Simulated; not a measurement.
## Electronic structure of CHCaFSi (SMILES [F][Ca-]1[CH]=[Si+]1) in real space

```json
{"atom": "C", "x (Å)": "1.2489", "y (Å)": "-0.1777", "z (Å)": "0.4903"}
{"atom": "Ca", "x (Å)": "-0.7640", "y (Å)": "-1.1580", "z (Å)": "-0.5830"}
{"atom": "F", "x (Å)": "-2.6205", "y (Å)": "-1.4008", "z (Å)": "0.0264"}
{"atom": "Si", "x (Å)": "2.2089", "y (Å)": "-0.4574", "z (Å)": "-0.8312"}
{"atom": "H", "x (Å)": "0.8916", "y (Å)": "0.1234", "z (Å)": "1.4685"}
```

Geometry: B3LYP-D3(BJ)/6-311G**.

The calculation used isolated molecule in a Gaussian basis; Kohn-Sham density functional theory, functional PBE0.

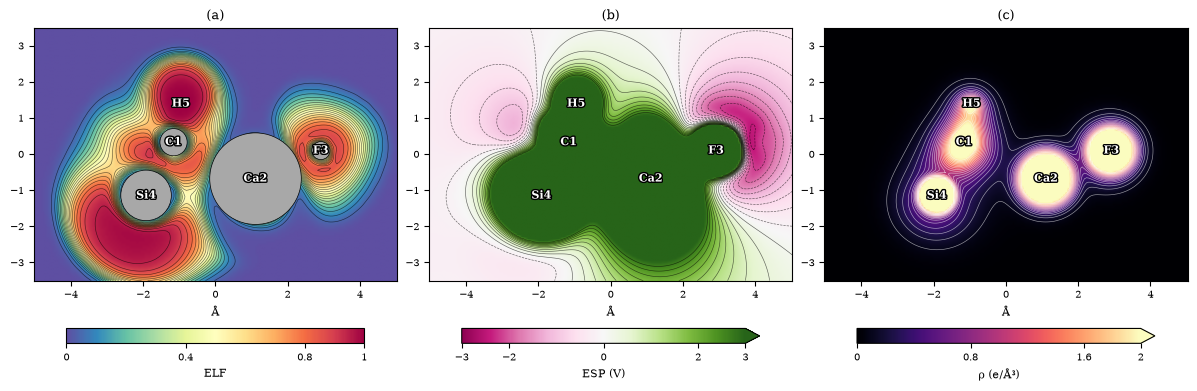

Figure 1. (a) electron localisation function; (b) molecular electrostatic potential; (c) total electron density on the molecular plane. Grey discs cover the atomic cores in the ELF map.

> Read the bonding off the picture.

- The section cuts through C, Ca, F, Si and H sites.
- C–Si (1.66 Å): ρ is about 1.2 e/Å³ halfway; the ELF peaks at about 0.85 between the atoms; a covalent bond.
- Ca–F (1.97 Å): ρ is about 0.63 e/Å³ halfway; the ELF peaks at about 0.85 in the valence shell of F, 0.5 Å from its nucleus, and drops to about 0.15 between the two atoms; an ionic contact with no shared pair.
- C–Ca (2.48 Å): ρ at the midpoint is about 0.26 e/Å³; the ELF peaks at about 0.80 in the valence shell of C, 0.8 Å from its nucleus, and is about 0.15 at the midpoint.
- Ca–Si (3.06 Å): the density is about 0.19 e/Å³ at the midpoint; the ELF peaks at about 0.55 in the valence shell of Si, 1.1 Å from its nucleus, and is about 0.40 at the midpoint.
- C–H (1.08 Å): ρ is about 2 e/Å³ halfway; the ELF climbs to about 1 towards the hydrogen, as it does in any bond to H (an ordinary covalent bond to hydrogen).
- In this plane, outside the dense part of the molecule, the potential is most negative (−2.5 V) near F3.

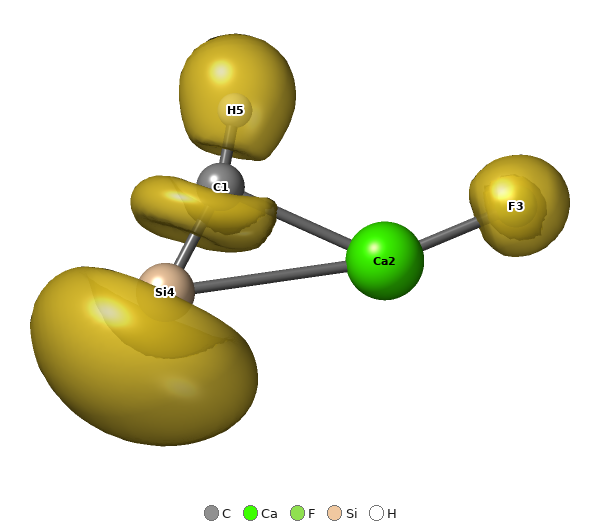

Figure 2. Isosurface of the electron localisation function at 0.8 (yellow), seen at a tilt. Only the valence region is drawn (cores and ρ < 0.01 e/Å³ removed).

> What do the ELF domains correspond to?

At this value the surface marks out one region between bonded C–Si atoms (shared pairs), one region around a hydrogen nucleus, one lobe on Si, pointing away from the bonds (lone pairs) and one region wrapped around F (its valence shell).

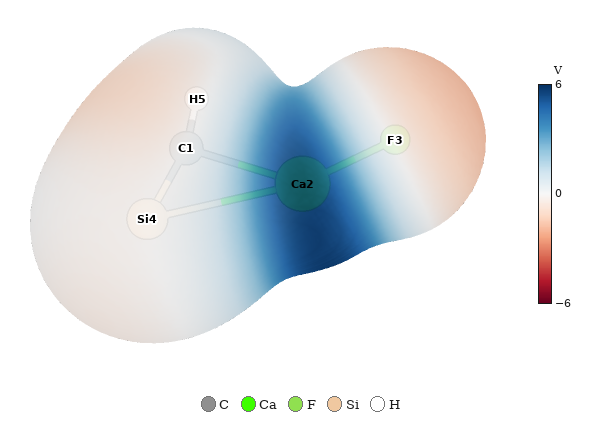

Figure 3. The electrostatic potential painted on the density surface at 0.001 e/bohr³, seen at a tilt; red is negative and blue positive.

> Describe the electrostatic potential map.

The most negative region (about −1.8 V) lies over F3, the most positive (about +5.8 V) over Ca2.

> What dipole moment does the calculation give?

Its dipole moment is 3.06 D.

The run behind this (5 atoms in its input) took 4.8 s (wall time) on 2 threads of Arm Neoverse V1. Launch command: `dft run input.yaml --threads 2 --pin off --max-ram 4350MiB --events-out events.jsonl --progress --plain --runs-dir runs`. The host was shared with other jobs. The program was a development build.
